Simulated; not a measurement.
**AlGa2: from a guess to a relaxed structure**

Where does this trial cell of AlGa2 go when cell and atoms are let free?

Program: an electronic-structure code. Level of theory: DFT PBE, scalar-relativistic, plane waves, PAW. These are calculated values, not measurements.

## (1) The structure to begin with

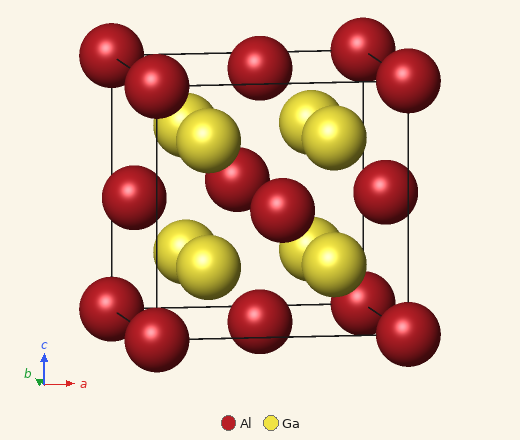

Start, viewed slightly off an axis; aluminium red, gallium yellow. Atoms on the faces are drawn again on the opposite ones. The cell drawn here is the conventional one.

Coordinates:

```cif
data_structure
_symmetry_space_group_name_H-M 'Fm-3m'
_symmetry_Int_Tables_number 225
_cell_length_a 5.6167
_cell_length_b 5.6167
_cell_length_c 5.6167
_cell_angle_alpha 90.000
_cell_angle_beta 90.000
_cell_angle_gamma 90.000
_cell_volume 177.19
loop_
_atom_site_label
_atom_site_type_symbol
_atom_site_symmetry_multiplicity
_atom_site_Wyckoff_symbol
_atom_site_fract_x
_atom_site_fract_y
_atom_site_fract_z
_atom_site_occupancy
Al1 Al 4 a 0.00000 0.00000 0.00000 1
Ga1 Ga 8 c 0.25000 0.75000 0.75000 1
```

Recipe of the guess: species swapped into a database cell of ErH2 (Fm-3m, No. 225), with Al on the Er sites and Ga on the H sites. The dimensions are guesses.

## (2) The guess as it stands, on a coarse mesh

Input file input.yaml:

```yaml
crystal:
  lattice:
    - [0.0, 2.80833073, 2.80833073]
    - [2.80833073, 0.0, 2.80833073]
    - [2.80833073, 2.80833073, 0.0]
  atoms:
    - { symbol: Al, position: [0.0, 0.0, 0.0] }
    - { symbol: Ga, position: [0.25, 0.25, 0.25] }
    - { symbol: Ga, position: [0.75, 0.75, 0.75] }
basis:
  ecutwfc: 420
kpoints:
  mp_grid: { grid: [6, 6, 6] }
hamiltonian:
  xc: pbe
scf:
  occupations: { method: gaussian, width: 0.1 }
  lower_state_search: "off"
output:
  forces: true
  stress: true
  eigenvalues: true
```

Run with:

```console
$ dft run input.yaml --threads 1 --pin off --max-ram 2560MiB --backend cpu --events-out ev --progress --plain --runs-dir out
```

Output, cut to the lines that bear on the results:

```text
Warning: RAYON_NUM_THREADS=1 ignored (pool sized by the plan → 1); use --threads N
[...]
Pseudopotentials: kind: paw
Pseudopotential: Al, paw, valence charge 3, recommended cutoff 420 eV (normal), Al.paw
Pseudopotential: Ga, paw, valence charge 13, recommended cutoff 420 eV (normal), Ga.paw
Functional definition: PBE
[...]
Crystal: 3 atoms, lattice volume = 44.297 Å³
Basis set: ecut = 420 eV, 893 PW (Γ), exchange–correlation on 54×54×54 points (8 copies of the dense FFT grid, shifted against one another)
Bands: 19, of which v1, the nominal top of the filled ones, is band 15 counted from 1 (14 counted from 0)
Symmetry: 48 space group operations
Space group: Fm-3m (ITA 225), of the structure as read, at distance tolerance 3.5e-5 Å
[...]
Free energy (F): -8102.117106 eV
[...]
E sigma→0 (E₀):  -8102.112577 eV
Entropy (-TS):   -0.009058 eV (-3.019 meV/atom)
Fermi energy:    11.966338 eV
[...]
--- Forces (eV/Å), atoms counted from 1 ---
  atom   1  Al    -0.00000000     0.00000000     0.00000000
  atom   2  Ga     0.00000000    -0.00000000     0.00000000
  atom   3  Ga    -0.00000000     0.00000000    -0.00000000
[...]
--- Stress (GPa, compression-positive) ---
       32.871569       0.000000      -0.000000
       -0.000000      32.871569      -0.000000
       -0.000000      -0.000000      32.871569
  P = ⅓ Tr σ = 32.8716 GPa (328.716 kbar)
--- Band table (eV; the first three rows and the last of 16) ---
  k-point 0: bands = ["-3.6238", "-3.6238", "-3.5549", "-3.5549", "-3.5549", "-3.2133", "-3.2133", "-3.2133", "-3.0416", "-3.0416", "-1.0508", "11.6084", "11.6084", "11.6084", "13.1130", "13.7129", "13.7129", "13.7129", "17.7777"]
[...]
```

It took 2 s on 1 thread of AMD EPYC 7R43 (Zen 3), shared host; peak memory 0.34 GiB.

From the probe: pressure 32.9 GPa, largest force 0.00 eV/Å, gap on this mesh none (metal). A guess like this is first relaxed loosely on the coarse mesh.

[end of part 1 of 3]
